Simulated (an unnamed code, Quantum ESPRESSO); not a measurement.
# Complex bands of MgSe, rock salt type, lattice constant set to 5.427 Å, part 3 of 4

Aim: how fast states decay in the gap of MgSe, rock salt type, lattice constant set to 5.427 Å.

Quantum ESPRESSO 7.5; plane-wave DFT, LDA, GBRV ultrasoft pseudopotentials; cross-check by the unnamed code with PAW datasets.

So far. Step 2 (SCF with pw.x): The run needed 7 iterations to bring the estimated error under 1e-09 Ry.

The structure was built from a prototype and need not be the compound's stable phase.

## (4) Complex bands with pwcond.x, with ewind = 2.0 and epsproj = 0.001

Level of this step: complex band structure by pwcond; plane-wave DFT, LDA, GBRV ultrasoft pseudopotentials (Quantum ESPRESSO).

How much does a setting matter? One run is repeated with a change.

cbs.w.in

```
&inputcond
  outdir = './out'
  prefixl = 'scf'
  band_file = 'cbs.w'
  ikind = 0
  ewind = 2.0
  epsproj = 0.001
  nz1 = 7
  energy0 = 7.44
  denergy = -0.24
/
4
  0.00000000 0.00000000 1.00000000
  0.50000000 0.00000000 1.00000000
  0.50000000 0.50000000 1.00000000
  0.25000000 0.00000000 1.00000000
40
```

Command:

```console
$ OMP_NUM_THREADS=1 mpirun -n 2 pwcond.x -in cbs.w.in > cbs.w.out
```

Numbers of over 12 decimals in the logs are rounded to 6 here.

The log of the run:

```text
[banner, memory and clock lines left out]
Program PWCOND v.7.5 starts
[citation notice left out]

[...]
./out/scf.save/

     IMPORTANT: XC functional enforced from input :
     Exchange-correlation= PZ
                           (   1   1   0   0   0   0   0)
     Any further DFT definition will be discarded
     Please, verify this is what you really want

     Reading collected, re-writing distributed wavefunctions

===== INPUT FILE containing the left lead =====

     GEOMETRY:

     lattice parameter (alat)  =       7.2518  a.u.
     the volume                =     539.3194 (a.u.)^3
     the cross section         =      52.5881 (a.u.)^2
     l of the unit cell        =       1.4142 (alat)
     number of atoms/cell      =            4
     number of atomic types    =            2

     crystal axes: (cart. coord. in units of alat)
               a(1) = (  1.0000  0.0000  0.0000 )
               a(2) = (  0.0000  1.0000  0.0000 )
               a(3) = (  0.0000  0.0000  1.4142 )

   Cartesian axes

     site n.     atom                  positions (alat units)
          1        Mg     tau(  1)=(  0.0000  0.0000  1.4142  )
          2        Se     tau(  2)=(  0.5000  0.5000  1.4142  )
          3        Mg     tau(  3)=(  0.5000  0.5000  0.7071  )
          4        Se     tau(  4)=(  0.0000  0.0000  0.7071  )

     nr1s                      =           30
     nr2s                      =           30
     nr3s                      =           45
     nr1sx                     =           30
     nr2sx                     =           30
     nr3sx                     =           45
     nr1                       =           36
     nr2                       =           36
     nr3                       =           48
     nr1x                      =           36
     nr2x                      =           36
     nr3x                      =           48

 _______________________________
  Radii of nonlocal spheres:

     type       ibeta     ang. mom.          radius (alat units)
       Mg         1         0                    0.2088
       Mg         2         0                    0.2088
       Mg         3         0                    0.2088
       Mg         4         1                    0.2088
       Mg         5         1                    0.2088
       Mg         6         2                    0.2088
       Mg         7         2                    0.2088
       Se         1         0                    0.2493
       Se         2         0                    0.2493
       Se         3         1                    0.2493
       Se         4         1                    0.2493
       Se         5         2                    0.2493
       Se         6         2                    0.2493
----- General information -----

----- Complex band structure calculation -----

     nrx                       =           30
     nry                       =           30
     nz1                       =            7

     energy0               =         7.4E+00
     denergy               =        -2.4E-01
     nenergy               =         40
     ecut2d                =         4.0E+01
     ewind                 =         2.0E+00
     epsproj               =         1.0E-03

     number of k_|| points=    4
                       cryst. coord.
        k(    1) = (   0.0000000   0.0000000), wk =   0.2500000
        k(    2) = (   0.5000000   0.0000000), wk =   0.2500000
        k(    3) = (   0.5000000   0.5000000), wk =   0.2500000
        k(    4) = (   0.2500000   0.0000000), wk =   0.2500000
----- Information about left lead -----

     nocros                   =           37
     noins                    =           37
     norb                     =          111
     norbf                    =          111
     nrz                      =           45

      iorb      type   ibeta   ang. mom.   m       position (alat)
        1        1       1        0        1   taunew(   1)=(  0.0000  0.0000  0.0000)
        2        1       2        0        1   taunew(   2)=(  0.0000  0.0000  0.0000)
[...]
111        2       6        2        5   taunew( 111)=(  0.5000  0.5000  1.4142)
 ngper, shell number =          177          27
 ngper, n2d =          177          42
---  E-Ef =    7.4400000  k =    0.0000000   0.0000000
---  ie =          1  ik =          1
 Nchannels of the left tip =            4
 Right moving states:
   k1(2pi/a)   k2(2pi/a)   E-Ef (eV)
   0.0757507  -0.0000000   7.4400000
   0.0757507  -0.0000000   7.4400000
  -0.2586925  -0.0000000   7.4400000
  -0.4928438  -0.0000000   7.4400000
 Left moving states:
   k1(2pi/a)   k2(2pi/a)   E-Ef (eV)
  -0.0757507   0.0000000   7.4400000
  -0.0757507   0.0000000   7.4400000
   0.2586925  -0.0000000   7.4400000
   0.4928438  -0.0000000   7.4400000

---  E-Ef =    7.2000000  k =    0.0000000   0.0000000
---  ie =          2  ik =          1
 Nchannels of the left tip =            3
 Right moving states:
   k1(2pi/a)   k2(2pi/a)   E-Ef (eV)
  -0.0871093  -0.0000000   7.2000000
  -0.2852475  -0.0000000   7.2000000
   0.4790871  -0.0000000   7.2000000
 Left moving states:
   k1(2pi/a)   k2(2pi/a)   E-Ef (eV)
   0.0871093  -0.0000000   7.2000000
   0.2852475  -0.0000000   7.2000000
  -0.4790871   0.0000000   7.2000000
[... further energies and points left out ...]
---  E-Ef =   -1.6800000  k =    0.2500000   0.0000000
---  ie =         39  ik =          4
 Nchannels of the left tip =            1
 Right moving states:
   k1(2pi/a)   k2(2pi/a)   E-Ef (eV)
   0.3693731   0.0000000  -1.6800000
 Left moving states:
   k1(2pi/a)   k2(2pi/a)   E-Ef (eV)
  -0.3693731   0.0000000  -1.6800000

---  E-Ef =   -1.9200000  k =    0.2500000   0.0000000
---  ie =         40  ik =          4
 Nchannels of the left tip =            1
 Right moving states:
   k1(2pi/a)   k2(2pi/a)   E-Ef (eV)
   0.3275512   0.0000000  -1.9200000
 Left moving states:
   k1(2pi/a)   k2(2pi/a)   E-Ef (eV)
  -0.3275512   0.0000000  -1.9200000

[...]
```

The changed values were drawn from a wide range, not chosen for quality; the comparison shows what they did here together.

Beside the run it was changed from:

```
                                       quantity  this run  unchanged run  difference
peak of the smallest κ at the zone centre (Å⁻¹)     0.154          0.153      0.0010
       peak of the smallest κ at (1/2, 0) (Å⁻¹)     0.274          0.275     -0.0010
     peak of the smallest κ at (1/2, 1/2) (Å⁻¹)      0.26           0.26           0
```

The physical values in this table move by up to 0.65 %.

## (5) Cross-check with the unnamed code

A second code with its own PAW datasets, on the same atoms.

Level of this step: plane-wave DFT, LDA, unnamed-code PAW (unnamed code).

input.yaml

```yaml
crystal:
  lattice:
    - [3.8374685015, 0.0, 0.0]
    - [0.0, 3.8374685015, 0.0]
    - [0.0, 0.0, 5.427]
  atoms:
    - { symbol: Mg, position: [0.0, 0.0, 0.0] }
    - { symbol: Se, position: [0.5, 0.5, 0.0] }
    - { symbol: Mg, position: [0.5, 0.5, 0.5] }
    - { symbol: Se, position: [0.0, 0.0, 0.5] }
kpoints:
  mp_grid: { grid: [6, 6, 6] }
hamiltonian:
  xc: lda
scf:
  occupations: { method: fixed }
  convergence: { dr2_threshold: 1.0e-09 }
output:
  transmission:
    leads: [[0, 0]]
    kpoints: [[0, 0], [0.5, 0], [0.5, 0.5], [0.25, 0]]
    e_range: [-1.92, 7.44]
    de: 0.24
```

Command:

```console
$ dft run input.yaml --threads 2 --pin off --max-ram 4096MiB --backend cpu --events-out ev --progress --plain --runs-dir out
```

The log of the run:

```text
Engine: dft, x86_64-unknown-linux-gnu
Pseudopotentials: kind: paw
Pseudopotential: Mg, paw, valence charge 10, recommended cutoff 420 eV (normal), Mg.paw
Pseudopotential: Se, paw, valence charge 16, recommended cutoff 420 eV (normal), Se.paw
Functional definition: SPW92
  exchange = slater_x
  correlation = pw_c
Crystal: 4 atoms, lattice volume = 79.919 Å³
Basis set: ecut = 420 eV, 1539 PW (Γ)
Bands: 32, of which v1, the nominal top of the filled ones, is band 26 counted from 1 (25 counted from 0)
Symmetry: 32 space group operations
Space group: Fm-3m (ITA 225), of the structure as read, at distance tolerance 4.3e-5 Å
k-points: 40 of 216
Non-local potential: Mg, projectors of the file, l = 0: 3, l = 1: 2, l = 2: 1
Non-local potential: Se, projectors of the file, l = 0: 2, l = 1: 2, l = 2: 3, l = 3: 1
PAW form: soft (Blöchl's): semilocal exchange-correlation on the pseudo side does not see the compensation charge
PAW frozen core: Mg, regenerated for the run's functional, and the local potential with it (the file was generated under x = pbe(κ = 0.804, μ = 0.219515), c = pbe(β = 0.066725))
PAW frozen core: Se, regenerated for the run's functional, and the local potential with it (the file was generated under x = pbe(κ = 0.804, μ = 0.219515), c = pbe(β = 0.066725))
PAW one-centre angular grid: Mg, 110 points (default); XC on 64 Gauss nodes
PAW one-centre angular grid: Se, 590 points (default); XC on 64 Gauss nodes
Initial density: superposition of atomic densities (neutral atoms: chi_scale 0, normalization atom), corrected by the library's trained network
Initial wavefunctions: pseudopotential atomic-orbital guess
Functional: x = slater, c = lda
SCF iter   1: F=—  HF=-14574.895688 eV  |F-HF|=—  |Δ(HF+E_count)|=         —  Δρ=6.01e-3  dr2=1.07e-2  ethr=1.77e-3  ⟨swp⟩=4.8  Hψ=4477  notcnv=0  defer=155
preconditioner: auto → Resta (q_TF=auto, 2.540 Å⁻¹)  ε∞=3.5  [insulator: Δε(μ)=1.681 eV  Ē_g=10.493 eV  n_scr=20 (ndim 8)  ℏωp=16.6 eV  f_vac=0.000  ε∞_Penn≈3.5]
SCF iter   2: F=—  HF=-14574.886496 eV  |F-HF|=—  |Δ(HF+E_count)|=   9.19e-3  Δρ=2.76e-3  dr2=3.02e-3  ethr=2.06e-5  ⟨swp⟩=2.0  Hψ=2719  notcnv=0  defer=160
SCF iter   3: F=—  HF=-14574.885564 eV  |F-HF|=—  |Δ(HF+E_count)|=   9.32e-4  Δρ=7.24e-4  dr2=3.17e-4  ethr=5.81e-6  ⟨swp⟩=2.0  Hψ=2308  notcnv=0  defer=154
SCF iter   4: F=—  HF=-14574.885504 eV  |F-HF|=—  |Δ(HF+E_count)|=   6.08e-5  Δρ=6.93e-5  dr2=4.56e-6  ethr=6.10e-7  ⟨swp⟩=2.8  Hψ=2118  notcnv=0  defer=123
SCF iter   5: F=—  HF=-14574.885500 eV  |F-HF|=—  |Δ(HF+E_count)|=   3.72e-6  Δρ=3.11e-5  dr2=5.66e-7  ethr=8.78e-9  ⟨swp⟩=2.0  Hψ=2168  notcnv=0  defer=72
SCF iter   6: F=—  HF=-14574.885500 eV  |F-HF|=—  |Δ(HF+E_count)|=   7.58e-8  Δρ=1.02e-5  dr2=9.01e-8  ethr=1.09e-9  ⟨swp⟩=2.0  Hψ=2075  notcnv=0  defer=72
SCF iter   7: F=—  HF=-14574.885500 eV  |F-HF|=—  |Δ(HF+E_count)|=   3.39e-8  Δρ=2.26e-6  dr2=6.21e-9  ethr=1.73e-10  ⟨swp⟩=3.0  Hψ=2189  notcnv=0  defer=72
SCF iter   8: F=-14574.885500 eV  HF=-14574.885500 eV  |F-HF|=1.27e-11  |Δ(HF+E_count)|=   2.55e-9  Δρ=2.76e-7  dr2=6.63e-11  ethr=1.92e-12  ⟨swp⟩=8.0  Hψ=5129  notcnv=0
SCF 1 converged in 8 iterations: F = -14574.885500 eV  dr2 = 6.63e-11
  greatest PAW one-centre occupation: 1.000 electrons in one spin orbital (limit 2), on the Mg atom at site 2 (counted from 0), in its partial waves of l = 0
transmission: 9 of 36 steps passed
transmission: 18 of 36 steps passed
transmission: 27 of 36 steps passed
transmission: 36 of 36 steps passed
SCF converged after 8 iterations
Free energy (F): -14574.885500 eV
Harris-Foulkes:  -14574.885500 eV  (|F-HF|=1.27e-11)
Internal energy: -14574.885500 eV  (E = F + TS)
E sigma→0 (E₀):  -14574.885500 eV
Fermi energy:    7.679790 eV
--- Per-component energies (eV) ---
  E_band       = -1406.859501
  E_kinetic    = 396.369158
  E_local      = -7625.874032  (includes V_loc(G=0)·N_el)
  E_nonlocal   = -988.241226
  E_hartree    = 3358.271242
  E_xc         = -268.339547
  E_vxc        = -276.504665  (∫ρ·V_xc dr)
  E_paw        = -4195.748100  (= ΣΔE_a)
  E_vpaw       = 370.850395  (= ΣTr[D̂ρ^β])
  E_aug_tail   = -0.001226  (compensation charges beyond the density's cutoff)
  E_ewald      = -5256.057452
  E_core_change = 4.735683  (= ΣΔE_core)
  E_smearing   = -0.000000  (= −TS)
  E_closure    = 0.000000  (closes the sum)
  Σ components = -14574.885500   (vs F -14574.885500, Δ=0.00e0)
--- Band table (eV; the first three rows and the last of 40) ---
  k-point 0: bands = [... 22 lower, 5.8576, 7.6793, 7.6798, 7.6798, 9.3625, 10.1449, 11.5488, 15.0569, ... 2 higher]
  k-point 1: bands = [... 22 lower, 5.9484, 7.0028, 7.5068, 7.5068, 9.6526, 10.9226, 11.6805, 14.5193, ... 2 higher]
  k-point 2: bands = [... 22 lower, 6.2114, 6.2114, 7.0906, 7.0906, 10.4772, 12.0728, 12.0801, 13.5704, ... 2 higher]
  k-point 39: bands = [... 22 lower, 4.2915, 4.2915, 5.0570, 5.0570, 12.1599, 12.1599, 14.5803, 14.5803, ... 2 higher]
--- Transmission ---
  basis      : 137 plane waves across, 9 finite elements along
  points     : 4, as listed
  energies   : 40 from -1.920000 to 7.440000 eV about the Fermi level, 0.240000 eV apart; the leads are filled to 0.841349 eV, and channels, transmission and decay are at 0.960000 eV
  crystal 0  : Mg2Se2, at the sites [0, 0], period 5.4270 Å: whole cells are its period
    offset         : up to 0.0000 Å between an atom of the period and one for which it stands
    channels       : 0.000000e0 a spin
    conductance    : none, the energies end too early or step too widely for 300 K: set another output.transmission.e_range or a lower de, or, where they end at an eighth of basis.ecutwfc, a higher one
    slowest decay  : 0.1505 /Å at (0.0000, 0.0000)
```

Elapsed: 21 s, on 2 threads; peak memory 0.5 GiB.

Read from the output:

```
free energy                                      : -14574.8855 eV
gap by band count                                : 1.683 eV
symmetry operations                              : 32
slowest decay at the grid energy nearest mid-gap : 0.1505 Å⁻¹
peak of the smallest κ at the zone centre        : 0.1533 Å⁻¹
peak of the smallest κ at (1/2, 0)               : 0.2756 Å⁻¹
peak of the smallest κ at (1/2, 1/2)             : 0.2610 Å⁻¹
peak of the smallest κ at (1/4, 0)               : 0.2961 Å⁻¹
valence top, on the run's zero                   : 7.680 eV
```

K across = (0, 0) in the cell's reciprocal vectors; values within 0.0025 1/Å of each other count once, columns are sorted by size at each energy, a dash where no further value was kept. Table of Im kz of the slowest decaying states by energy, zero at the highest filled level of the SCF mesh:

```
energy (eV)  decay 1 (Å⁻¹)  decay 2 (Å⁻¹)  decay 3 (Å⁻¹)
      -1.92          0.199          0.635           1.26
      -1.20          0.574           1.18              -
      -0.48          0.503           1.09              -
       0.00         0.0047          0.447           1.03
       0.24         0.0936          0.212          0.416
       0.96          0.150          0.298          0.377
       1.68         0.0179          0.141          0.447
       2.40         0.0480          0.479          0.640
       3.12          0.458          0.488           1.41
       3.84         0.0903          0.480           1.33
       4.56         0.0393          0.456           1.26
       5.28          0.113          0.415           1.17
       6.00          0.109          0.354           1.08
       6.72         0.0197          0.257          0.985
       7.44         0.0584          0.874          0.922
```

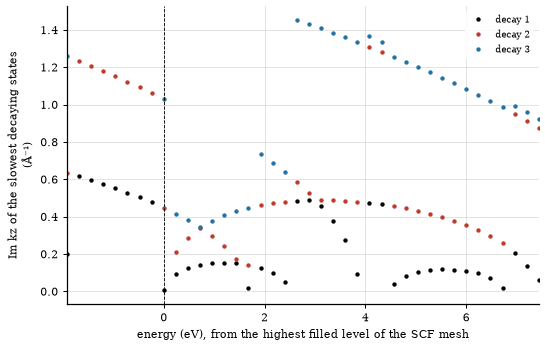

Im kz of the slowest decaying states, plotted against energy.

(Part 3 of 4 ends here.)

[Logs are printed without paths, hosts, clocks, repeated set-up lines and the standing remarks that a program may print on its own settings, such as how far it seeks lower states.]

[Hosts, paths, dates, database ids (printed as entryN), source tags and the programs' standing remarks are cut or masked in the printed files.]

[Maps of the electrostatic potential energy from the unnamed code leave out the sawtooth potential of an applied field or a dipole correction, so their vacuum need not be flat; planar profiles and work functions include it.]
